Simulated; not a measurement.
# Geometry relaxation, with input and output: GaPH4Cl2O (part 1 of 2)

The run: geometry relaxation of GaPH4Cl2O. Method and program: RKS r2SCAN/def2-SVP.

The input holds or restrains some coordinates. It belongs to a series of runs on one base structure; here: pulled along the bonds that form and break, towards end A.

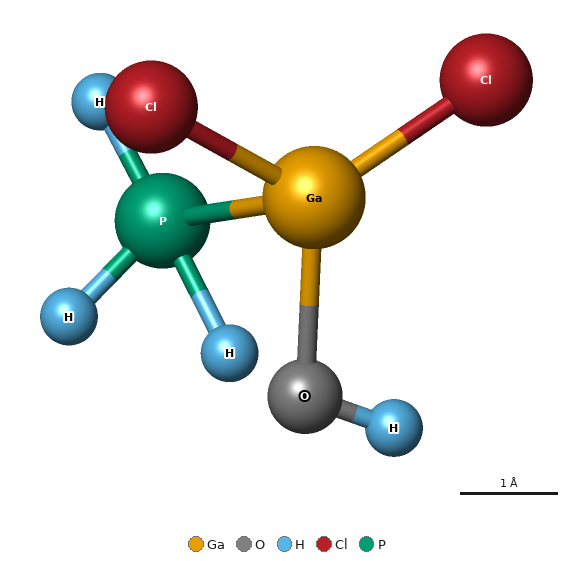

Figure 1. The starting structure (ball-and-stick view, seen at a tilt). Sticks mark near contacts. Bond lengths as drawn: Cl–Ga 2.24 Å, Ga–O 2.14 Å, Ga–P 2.59 Å, H–O 1.01 Å and H–P 1.42 to 1.66 Å.

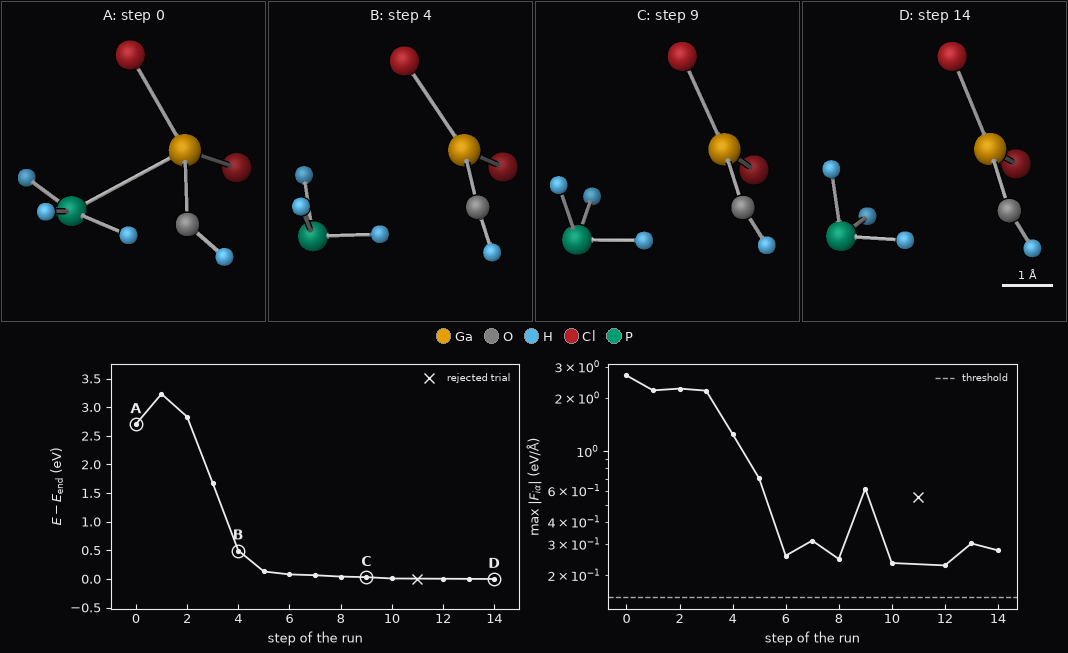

Figure 2. Frames of the restrained relaxation (ball-and-stick view, seen at a tilt) above the curves, on which the letters mark them (the first geometry is step 0 here and step 1 in the log).

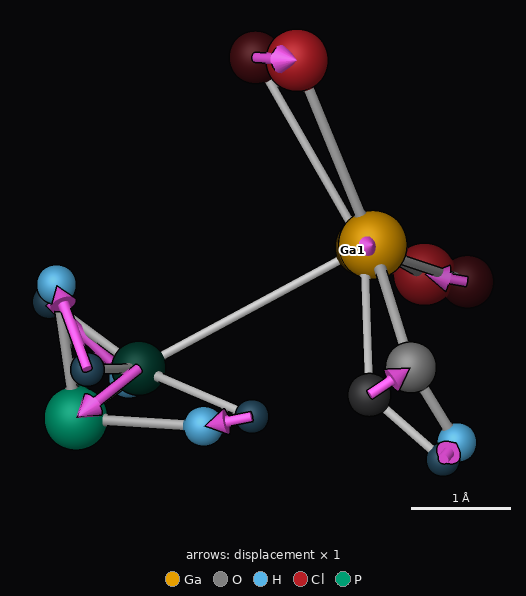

Figure 3. Start (faint) and end (solid) with the displacements as pink arrows, at true length (ball-and-stick view, seen at a tilt). The two geometries are laid on each other by the best rigid fit. After 14 geometry steps the energy has fallen by 2.703 eV. The largest force component goes from 2.7 to 0.28 eV/Å. The line search rejected the trial step at point 11 (counted from 0) and went back. The atom that moves furthest after the best rigid fit is H8 (1.12 Å). Largest moves by element: H 1.12 Å, P 0.89 Å, Cl 0.64 Å, O 0.52 Å, Ga 0.20 Å. Distances before and after: Ga1–P6 2.590 → 3.486 Å, Ga1–O2 2.140 → 1.784 Å, P6–H9 1.658 → 1.428 Å, Ga1–Cl4 2.240 → 2.124 Å. Bonds break: Ga1–P6 (2.59 → 3.49 Å). Among the angles that change: H8–P6–H9 168.8° → 93.2°, H7–P6–H9 68.6° → 92.9°, H7–P6–H8 109.4° → 93.2°. (Atoms are counted from 1 in the order of the input.)

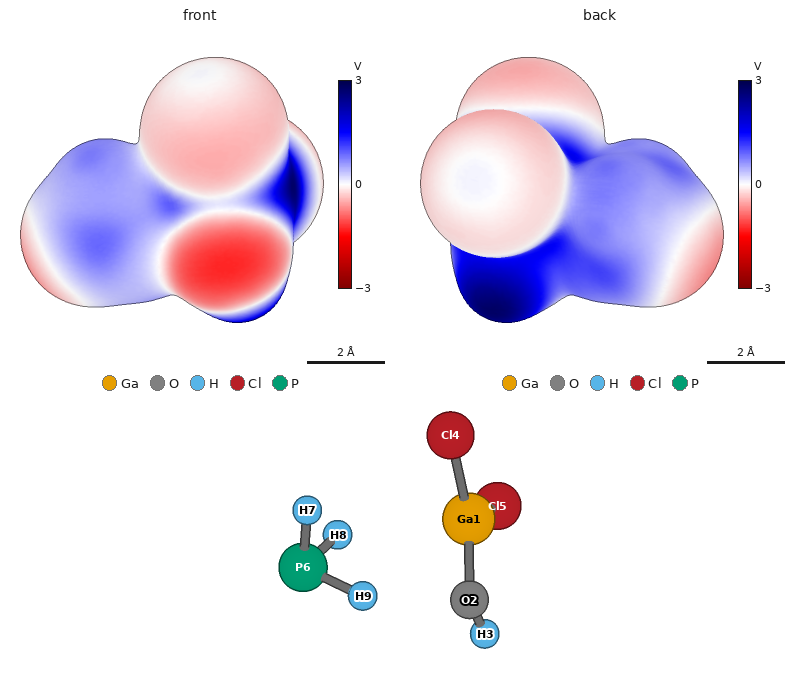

Figure 4. The electrostatic potential painted on the density surface at 0.002 e/bohr³, seen face on and from behind; red is negative and blue positive. The bare structure is drawn below in the same view.

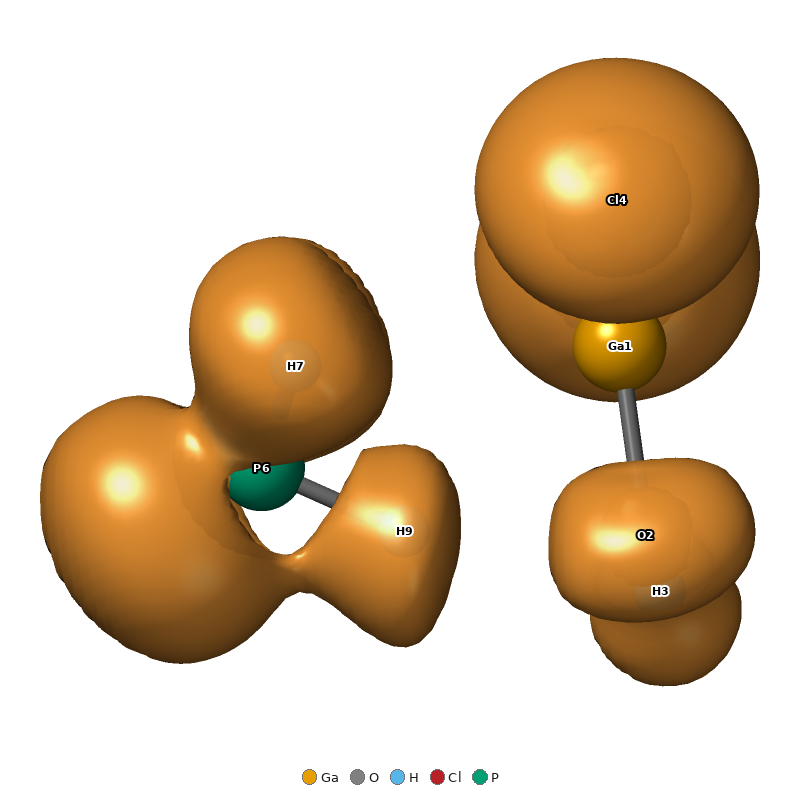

Figure 5. Isosurface of the ELF at 0.75 (orange), seen at a tilt. Only the valence region is drawn (cores and ρ < 0.01 e/Å³ removed). Values along the shortest contacts: Ga–O (1.78 Å): the ELF peaks at about 0.85 in the valence shell of O, 0.6 Å from its nucleus, and is about 0.25 at the midpoint.

These pictures come from the run below.

The input
```yaml
crystal:
  periodic: [false, false, false]
  atoms:
    - { symbol: Ga, position_ang: [0.0, 0.0, 0.0] }
    - { symbol: O, position_ang: [0.0, 0.0, 2.14] }
    - { symbol: H, position_ang: [-0.9095, -0.2814, 2.4771] }
    - { symbol: Cl, position_ang: [1.9398, 0.0, -1.12] }
    - { symbol: Cl, position_ang: [-1.9398, 0.0, -1.12] }
    - { symbol: P, position_ang: [0.5524, 2.395, 0.8167] }
    - { symbol: H, position_ang: [1.6162, 2.342, 1.7558] }
    - { symbol: H, position_ang: [0.9387, 3.196, -0.2904] }
    - { symbol: H, position_ang: [0.2843, 1.2325, 1.9686] }
basis:
  gaussian: { orbitals: def2-SVP }
hamiltonian:
  xc: r2scan
relax:
  f_tol: 0.15
  max_steps: 25
  restrain:
    - { distance: [0, 5], at: 3.49, k: 30.0 }
    - { distance: [8, 1], at: 2.21, k: 30.0 }
    - { distance: [0, 1], at: 1.79, k: 30.0 }
    - { distance: [8, 5], at: 1.42, k: 30.0 }
output:
  orbitals: {}
```

Run as:
```bash
dft run input.yaml --threads 4 --pin off --max-ram 5120MiB --backend cpu --events-out ev --progress --plain --runs-dir out
```

The program's output
```
The last accepted step is kept in [file] (removed where the run ends without a failure and the disk answers)
Engine: dft, aarch64-unknown-linux-gnu
Functional definition: r2SCAN
  parameter k0 = 0.174
  parameter k1 = 0.065
  parameter a1 = 4.9479
  exchange = r2scan_x(k0 = k0, k1 = k1, a1 = a1)
  correlation = r2scan_c
1327 factors; their error is unknown
mean field evaluation 1: about -88797.6800 eV, gradient 5.2e1 eV
mean field evaluation 2: about -88765.6443 eV, gradient 1.3e2 eV
mean field evaluation 4: about -88802.4127 eV, gradient 1.1e1 eV
mean field evaluation 8: about -88802.6857 eV, gradient 2.7e-1 eV
mean field evaluation 16: about -88802.6284 eV, gradient 7.5e-5 eV
mean field -88802.62842140 eV, -3263.4364019029 hartree, gradient 1.0e-5 eV, S^2 0.000000; 0 other end points of the search recorded, 0 dependent functions left out
the calculation of the forces begins
reference -88802.62843224 eV, -3263.4364023015 hartree; 46, 46 occupied and 74, 74 virtual orbitals, 1327 factors
relax step   1: F+E_penalty+E_count = -88802.62842140 eV  Δ(F+E_penalty+E_count) = +0.000e0 eV  max|allowed force component| = 2.677e0 eV/Å  E_restraint = 27.91280350 eV  max|allowed force component, restraints' pulls added| = 2.938e1 eV/Å  Δτ_max = 0.0000 Å  (31 SCF iters, accepted)
  distance Ga 0 - P 5 = 2.5900 Å
  distance H 8 - O 1 = 1.2764 Å
  distance Ga 0 - O 1 = 2.1400 Å
  distance H 8 - P 5 = 1.6584 Å
these checks for a lower state are left out or cut short: starts, cluster_reference, orbital_swaps, neighbouring_geometries, increment
1327 factors; their error is unknown
mean field -88802.09889779 eV, -3263.4169422694 hartree, gradient 1.2e-5 eV, S^2 0.000000; 0 other end points of the search recorded, 0 dependent functions left out
[... from here on the field's lines of each further geometry are left out, up to the last ...]
relax step   2: F+E_penalty+E_count = -88802.09889779 eV  Δ(F+E_penalty+E_count) = +5.295e-1 eV  max|allowed force component| = 2.204e0 eV/Å  E_restraint = 11.96001695 eV  max|allowed force component, restraints' pulls added| = 2.034e1 eV/Å  Δτ_max = 0.1948 Å  (38 SCF iters, accepted)
relax step   3: F+E_penalty+E_count = -88802.49718055 eV  Δ(F+E_penalty+E_count) = -3.983e-1 eV  max|allowed force component| = 2.255e0 eV/Å  E_restraint = 2.68503527 eV  max|allowed force component, restraints' pulls added| = 9.143e0 eV/Å  Δτ_max = 0.1949 Å  (36 SCF iters, accepted)
relax step   4: F+E_penalty+E_count = -88803.65414415 eV  Δ(F+E_penalty+E_count) = -1.157e0 eV  max|allowed force component| = 2.197e0 eV/Å  E_restraint = 0.13153942 eV  max|allowed force component, restraints' pulls added| = 3.507e0 eV/Å  Δτ_max = 0.1947 Å  (35 SCF iters, accepted)
relax step   5: F+E_penalty+E_count = -88804.83458684 eV  Δ(F+E_penalty+E_count) = -1.180e0 eV  max|allowed force component| = 1.250e0 eV/Å  E_restraint = 0.03425888 eV  max|allowed force component, restraints' pulls added| = 1.777e0 eV/Å  Δτ_max = 0.1950 Å  (31 SCF iters, accepted)
relax step   6: F+E_penalty+E_count = -88805.20035104 eV  Δ(F+E_penalty+E_count) = -3.658e-1 eV  max|allowed force component| = 7.031e-1 eV/Å  E_restraint = 0.03114899 eV  max|allowed force component, restraints' pulls added| = 1.759e0 eV/Å  Δτ_max = 0.1949 Å  (31 SCF iters, accepted)
relax step   7: F+E_penalty+E_count = -88805.25164436 eV  Δ(F+E_penalty+E_count) = -5.129e-2 eV  max|allowed force component| = 2.580e-1 eV/Å  E_restraint = 0.00937514 eV  max|allowed force component, restraints' pulls added| = 6.552e-1 eV/Å  Δτ_max = 0.1998 Å  (30 SCF iters, accepted)
relax step   8: F+E_penalty+E_count = -88805.26603584 eV  Δ(F+E_penalty+E_count) = -1.439e-2 eV  max|allowed force component| = 3.138e-1 eV/Å  E_restraint = 0.00564983 eV  max|allowed force component, restraints' pulls added| = 3.276e-1 eV/Å  Δτ_max = 0.1386 Å  (31 SCF iters, accepted)
relax step   9: F+E_penalty+E_count = -88805.28975896 eV  Δ(F+E_penalty+E_count) = -2.372e-2 eV  max|allowed force component| = 2.473e-1 eV/Å  E_restraint = 0.00395389 eV  max|allowed force component, restraints' pulls added| = 8.538e-2 eV/Å  Δτ_max = 0.1999 Å  (29 SCF iters, accepted)
relax step  10: F+E_penalty+E_count = -88805.29970399 eV  Δ(F+E_penalty+E_count) = -9.945e-3 eV  max|allowed force component| = 6.165e-1 eV/Å  E_restraint = 0.00692428 eV  max|allowed force component, restraints' pulls added| = 4.952e-1 eV/Å  Δτ_max = 0.1924 Å  (29 SCF iters, accepted)
relax step  11: F+E_penalty+E_count = -88805.32294818 eV  Δ(F+E_penalty+E_count) = -2.324e-2 eV  max|allowed force component| = 2.346e-1 eV/Å  E_restraint = 0.00310111 eV  max|allowed force component, restraints' pulls added| = 6.249e-2 eV/Å  Δτ_max = 0.2000 Å  (29 SCF iters, accepted)
relax step  12: F+E_penalty+E_count = -88805.32498098 eV  Δ(F+E_penalty+E_count) = -2.033e-3 eV  max|allowed force component| = 5.535e-1 eV/Å  E_restraint = 0.00562183 eV  max|allowed force component, restraints' pulls added| = 4.066e-1 eV/Å  Δτ_max = 0.1989 Å  (29 SCF iters, rejected (line search))
relax step  13: F+E_penalty+E_count = -88805.32749674 eV  Δ(F+E_penalty+E_count) = -4.549e-3 eV  max|allowed force component| = 2.274e-1 eV/Å  E_restraint = 0.00279418 eV  max|allowed force component, restraints' pulls added| = 9.618e-2 eV/Å  Δτ_max = 0.0976 Å  (30 SCF iters, accepted)
relax step  14: F+E_penalty+E_count = -88805.32976032 eV  Δ(F+E_penalty+E_count) = -2.264e-3 eV  max|allowed force component| = 3.025e-1 eV/Å  E_restraint = 0.00316465 eV  max|allowed force component, restraints' pulls added| = 1.679e-1 eV/Å  Δτ_max = 0.0995 Å  (30 SCF iters, accepted)
the calculation of the forces begins
reference -88805.33150087 eV, -3263.5357382414 hartree; 46, 46 occupied and 74, 74 virtual orbitals, 1327 factors
```

The r2SCAN/def2-SVP relaxation behind this (9 atoms in its input) took 51 s of wall time on 4 threads of Arm Neoverse V2, with a peak memory of 0.22 GiB. The host was shared with other jobs. The program was a development build.
